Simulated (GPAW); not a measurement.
# The basis that the transmission of a K chain with a Cl atom bridging one bond needs, part 2 of 2

How well does a K chain with a Cl atom bridging one bond conduct at low bias, and how far do basis and functional move the answer?

GPAW 26.7.0; GPAW LCAO, PAW setups; Landauer transmission from Green's functions with principal layers (ASE), zero bias.

So far, transmission at the Fermi level (one spin): step 2 (double-zeta polarised basis, PBE, GPAW) 0.206; step 3 (basis szp(dzp), PBE, GPAW) 0.188; step 4 (basis sz(dzp), PBE, GPAW) 0.175; step 5 (RPBE) 0.209.

## (8) Potential alignment off

Without the shift, lead and junction are matched by their Fermi levels alone.

This step: GPAW LCAO, PAW setups; Landauer transmission from Green's functions with principal layers (ASE), zero bias (GPAW 26.7.0).

The input, run.py:

```python
import json
import numpy as np
from ase import Atoms
from ase.transport.calculators import TransportCalculator
from gpaw import GPAW, FermiDirac
from gpaw.lcao.tools import get_lcao_hamiltonian
from scipy.linalg import eigh

# The junction with lead layers at both ends, along the third cell vector
device = Atoms(
    ['K', 'K', 'K', 'K', 'K', 'Cl', 'K', 'K', 'K', 'K', 'K'],
    positions=[
        [4.50000, 4.50000, 2.05000],
        [4.50000, 4.50000, 6.15000],
        [4.50000, 4.50000, 10.25000],
        [4.50000, 4.50000, 14.35000],
        [4.50000, 4.50000, 18.45000],
        [6.30838, 4.50000, 20.60000],
        [4.50000, 4.50000, 22.75000],
        [4.50000, 4.50000, 26.85000],
        [4.50000, 4.50000, 30.95000],
        [4.50000, 4.50000, 35.05000],
        [4.50000, 4.50000, 39.15000]],
    cell=[[9.0, 0.0, 0.0], [0.0, 9.0, 0.0], [0.0, 0.0, 41.2]],
    pbc=True)

# One principal layer of the lead: the first 3 atoms of the device
lead = Atoms(
    ['K', 'K', 'K'],
    positions=[
        [4.50000, 4.50000, 2.05000],
        [4.50000, 4.50000, 6.15000],
        [4.50000, 4.50000, 10.25000]],
    cell=[[9.0, 0.0, 0.0], [0.0, 9.0, 0.0], [0.0, 0.0, 12.3]],
    pbc=True)

settings = dict(mode='lcao', basis='dzp', xc='PBE', h=0.2,
                occupations=FermiDirac(0.1), maxiter=250,
                mixer=dict(beta=0.1, nmaxold=8, weight=100.0),
                convergence=dict(density=0.0001))
energies = np.arange(-2, 2 + 1e-9, 0.05)
eta = 0.0001
n1, n2 = 1, 1
# k and -k transmit alike, so half of the mesh across the current serves
mesh = [(i, j) for i in range(n1) for j in range(n2) if (i, j) <= (-i % n1, -j % n2)]
weights = np.array([1 if (i, j) == (-i % n1, -j % n2) else 2 for i, j in mesh]) / (n1 * n2)

# [... helper functions left out ...]
fermi_lead = ground_state(lead, (1, 1, 9), 'lead.txt')
fermi_device = ground_state(device, (1, 1, 2), 'device.txt')
# [... loop over the mesh left out, but for ...]
        # Lead and device are aligned by their Fermi levels alone
        shift = 0.0
# [...]
kT = 8.617333e-5 * 500
bias = [0.1, 0.2, 0.5, 1.0, 1.5, 2.0]
# [... integrals and printing left out ...]
```

Run with:

```bash
OMP_NUM_THREADS=1 OPENBLAS_NUM_THREADS=1 python run.py
```

The program printed:

```text
basis functions: device 203, principal layer 57
Fermi level: lead -1.7160 eV, device -1.6962 eV; lead shifted by 0.0000 eV
largest coupling past the next layer 3.36e-07 eV, largest misfit of the first layer 0.049 eV
  E-E_F (eV)   T (one spin)  [channel counts left out]
    -2.000    6.6097e-11
    -1.950    6.5708e-11
    -1.900    6.5317e-11
    -1.850    6.4925e-11
    -1.800    6.4530e-11
    -1.750    6.4133e-11
    -1.700    6.3734e-11
    -1.650    6.3332e-11
    -1.600    6.2928e-11
    -1.550    6.2522e-11
    -1.500    6.2115e-11
    -1.450    6.1706e-11
    -1.400    6.1297e-11
    -1.350    6.0889e-11
    -1.300    6.0483e-11
    -1.250    6.0080e-11
[...]
1.650    7.5227e-02
     1.700    3.6405e-02
     1.750    3.5926e-02
     1.800    4.1803e-02
     1.850    5.2428e-02
     1.900    6.9675e-02
     1.950    1.0150e-01
     2.000    2.3823e-01
conductance at 500 K: 0.20293 G0 a cell; thermopower -19.69 uV/K
current from the zero-bias T(E) at 0.1 V: 1.5702 uA
current from the zero-bias T(E) at 0.2 V: 3.1279 uA
current from the zero-bias T(E) at 0.5 V: 7.6396 uA
current from the zero-bias T(E) at 1.0 V: 14.883 uA
current from the zero-bias T(E) at 1.5 V: 23.644 uA
current from the zero-bias T(E) at 2.0 V: 34.745 uA
```

Elapsed: 71 s, on 1 thread of Arm Neoverse V2, shared host; peak memory 1.4 GiB.

This step gave:

- conductance: 0.2029 G₀
- thermopower: -19.69 μV/K
- largest misfit of the first principal layer: 0.04865 eV
- shift that aligns the lead: 0 eV
- transmission at the Fermi level (one spin): 0.2053

One spin. The transmission, zone mean by energy, zero at the Fermi level:

| energy (eV) | transmission, zone mean |
| --- | --- |
| -2.000 | 6.6e-11 |
| -1.800 | 6.5e-11 |
| -1.600 | 6.3e-11 |
| -1.400 | 6.1e-11 |
| -1.200 | 6.0e-11 |
| -1.000 | 5.8e-11 |
| -0.800 | 5.7e-11 |
| -0.600 | 3.9e-5 |
| -0.400 | 0.0295 |
| -0.200 | 0.124 |
| 0.000 | 0.205 |
| 0.200 | 0.260 |
| 0.400 | 0.334 |
| 0.600 | 0.436 |
| 0.800 | 0.544 |
| 1.000 | 0.625 |
| 1.200 | 0.661 |
| 1.400 | 0.598 |
| 1.600 | 0.0101 |
| 1.800 | 0.0418 |
| 2.000 | 0.238 |

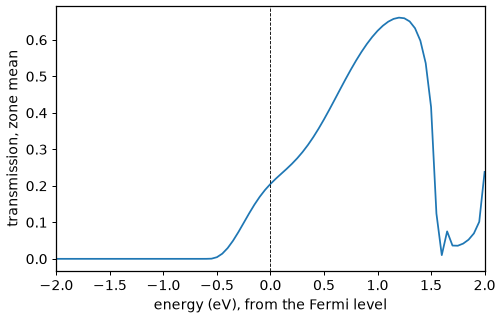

Transmission, zone mean against energy.

Not self-consistent under bias; the bias window is split evenly. The current through one cell, from the zero-bias transmission by bias:

```
bias (V)  current through one cell, from the zero-bias transmission (μA)
   0.100                                                            1.57
   0.200                                                            3.13
   0.500                                                            7.64
   1.000                                                            14.9
   1.500                                                            23.6
   2.000                                                            34.7
```

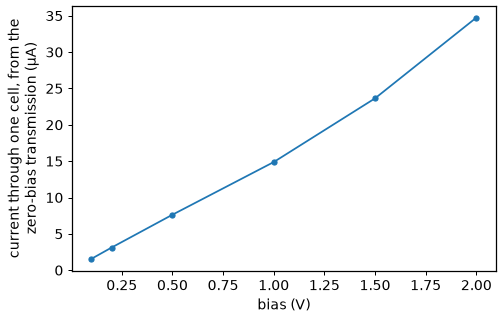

Current through one cell, from the zero-bias transmission against bias.

Table of transmission of the three most open eigenchannels by energy, zero at the Fermi level:

```
energy (eV)  channel 1  channel 2  channel 3
     -0.600     3.9e-5    1.3e-11    1.2e-12
     -0.400     0.0295    4.6e-11          0
     -0.200      0.124    4.3e-11          0
      0.000      0.205    4.1e-11          0
      0.200      0.260    3.8e-11          0
      0.400      0.334    3.5e-11          0
      0.600      0.436    3.2e-11          0
      0.800      0.544    2.8e-11          0
      1.000      0.625    2.5e-11          0
      1.200      0.661    2.1e-11          0
      1.400      0.598    1.8e-11          0
      1.600    0.00998     1.5e-4     6.5e-8
      1.800     0.0356    0.00622     2.1e-9
      2.000      0.217     0.0209     4.7e-7
```

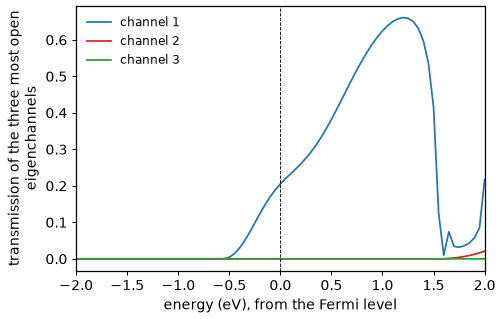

Transmission of the three most open eigenchannels, plotted against energy.

The conductance equals that of the dzp run to 0.2 %.

## (9) Temperature 700

Temperature enters only through the Fermi window.

Edit run.py of step 8 so:

```diff
@@ -51,6 +51,6 @@
 # [... loop over the mesh left out, but for ...]
-        # Lead and device are aligned by their Fermi levels alone
-        shift = 0.0
+        # Shift the lead onto the potential of the device's first layer
+        shift = ((H[:, 0, 0] - H0[:, 0, 0]) / S0[0, 0]).real.mean()
 # [...]
-kT = 8.617333e-5 * 500
+kT = 8.617333e-5 * 700
 bias = [0.1, 0.2, 0.5, 1.0, 1.5, 2.0]
```

The program printed:

```text
basis functions: device 203, principal layer 57
Fermi level: lead -1.7160 eV, device -1.6962 eV; lead shifted by -0.0056 eV
largest coupling past the next layer 3.36e-07 eV, largest misfit of the first layer 0.043 eV
  E-E_F (eV)   T (one spin)  [channel counts left out]
    -2.000    5.0410e-11
    -1.950    5.0059e-11
    -1.900    4.9708e-11
    -1.850    4.9355e-11
    -1.800    4.8999e-11
    -1.750    4.8642e-11
    -1.700    4.8283e-11
    -1.650    4.7922e-11
    -1.600    4.7558e-11
    -1.550    4.7192e-11
    -1.500    4.6825e-11
    -1.450    4.6456e-11
    -1.400    4.6085e-11
    -1.350    4.5715e-11
    -1.300    4.5344e-11
    -1.250    4.4974e-11
[...]
1.650    6.7875e-02
     1.700    3.7781e-02
     1.750    3.6214e-02
     1.800    4.0800e-02
     1.850    5.1137e-02
     1.900    6.9368e-02
     1.950    1.0388e-01
     2.000    4.9614e-01
conductance at 700 K: 0.20142 G0 a cell; thermopower -28.59 uV/K
current from the zero-bias T(E) at 0.1 V: 1.5587 uA
current from the zero-bias T(E) at 0.2 V: 3.1067 uA
current from the zero-bias T(E) at 0.5 V: 7.6151 uA
current from the zero-bias T(E) at 1.0 V: 14.963 uA
current from the zero-bias T(E) at 1.5 V: 23.75 uA
current from the zero-bias T(E) at 2.0 V: 34.8 uA
```

It took 71 s on 1 thread; peak memory 1.4 GiB.

This step gave:

```yaml
conductance: 0.2014 G₀
thermopower: -28.59 μV/K
largest_misfit_of_the_first_principal_layer: 0.04304 eV
shift_that_aligns_the_lead: -0.005635 eV
transmission_at_the_fermi_level_one_spin: 0.2055
```

One spin. Transmission, zone mean against energy, zero at the Fermi level:

| energy (eV) | transmission, zone mean |
| --- | --- |
| -2.0000 | 5.0e-11 |
| -1.7500 | 4.9e-11 |
| -1.5000 | 4.7e-11 |
| -1.2500 | 4.5e-11 |
| -1.0000 | 4.3e-11 |
| -0.7500 | 4.2e-11 |
| -0.5000 | 0.00458 |
| -0.2500 | 0.0978 |
| 0.0000 | 0.206 |
| 0.2500 | 0.276 |
| 0.5000 | 0.383 |
| 0.7500 | 0.517 |
| 1.0000 | 0.626 |
| 1.2000 | 0.664 |
| 1.2500 | 0.663 |
| 1.5000 | 0.395 |
| 1.7500 | 0.0362 |
| 2.0000 | 0.496 |

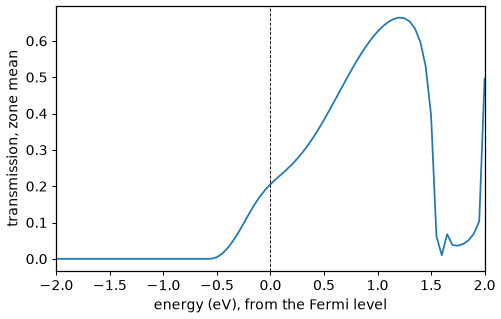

Transmission, zone mean against energy.

Not self-consistent under bias; the bias window is split evenly. Current through one cell, from the zero-bias transmission against bias:

| bias (V) | current through one cell, from the zero-bias transmission (μA) |
| --- | --- |
| 0.100 | 1.56 |
| 0.200 | 3.11 |
| 0.500 | 7.62 |
| 1.000 | 15.0 |
| 1.500 | 23.8 |
| 2.000 | 34.8 |

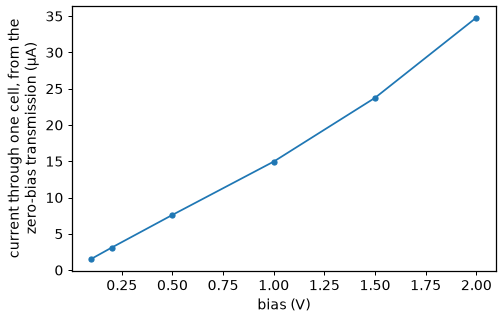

Current through one cell, from the zero-bias transmission, plotted against bias.

Transmission of the three most open eigenchannels against energy, zero at the Fermi level:

```csv
energy (eV),channel 1,channel 2,channel 3
-0.600,2.8e-5,1.0e-11,1.4e-12
-0.400,0.0298,3.5e-11,0
-0.200,0.124,3.2e-11,0
0.000,0.206,3.0e-11,0
0.200,0.260,2.8e-11,0
0.400,0.334,2.5e-11,0
0.600,0.436,2.3e-11,0
0.800,0.542,2.0e-11,0
1.000,0.626,1.7e-11,0
1.200,0.664,1.5e-11,0
1.400,0.597,1.2e-11,0
1.600,0.00992,1.2e-4,5.3e-8
1.800,0.0348,0.00601,2.2e-9
2.000,0.474,0.0214,7.8e-4
```

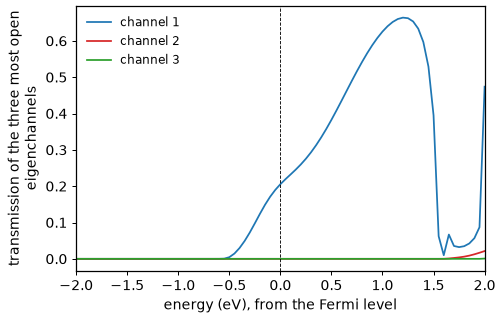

Transmission of the three most open eigenchannels, plotted against energy.

With these changes, and at 700 K in place of 500 K, the conductance is 0.201 G₀ against 0.203 in the dzp run; T at the Fermi level, which temperature doesn't enter, is 0.206 against 0.206.

## (10) Results

| Property | Result |
| --- | --- |
| conductance | 0.203 G₀ |
| transmission at the Fermi level, mean of the spins | 0.206 |
| thermopower | -19.4 μV/K |

In words: In the dzp basis the junction conducts 0.203 G₀ at 500 K, with T = 0.206 a spin at the Fermi level; the szp basis reaches that conductance within 10 %. At the Fermi level one eigenchannel carries the current (0.21). The negative thermopower says that the thermally weighted transmission is larger above the Fermi level, as for electron-like transport. Measured against the first run (dzp), the nearest curve is that of sz (r.m.s. 0.041) and the farthest that of dzp-RPBE (0.073). Over the compared runs wall time goes from 36 s (sz) to 71 s (dzp), on a shared host. The geometry was built from estimated bond lengths and not relaxed, so the numbers describe this model structure. The run had no spin polarisation, so a magnetic state, which chains and small molecules with open shells often have, wasn't tested. An evenly spaced straight chain is an idealisation: free chains tend to dimerise, zigzag or, where a band edge lies near the Fermi level, turn magnetic. The currents use the zero-bias T(E) throughout, which holds only while the bias is small against the distance to the nearest feature.

[Logs are printed without paths, hosts, clocks, repeated set-up lines and the standing remarks that a program may print on its own settings, such as how far it seeks lower states.]

[Hosts, paths, dates, database ids (printed as entryN), source tags and the programs' standing remarks are cut or masked in the printed files.]
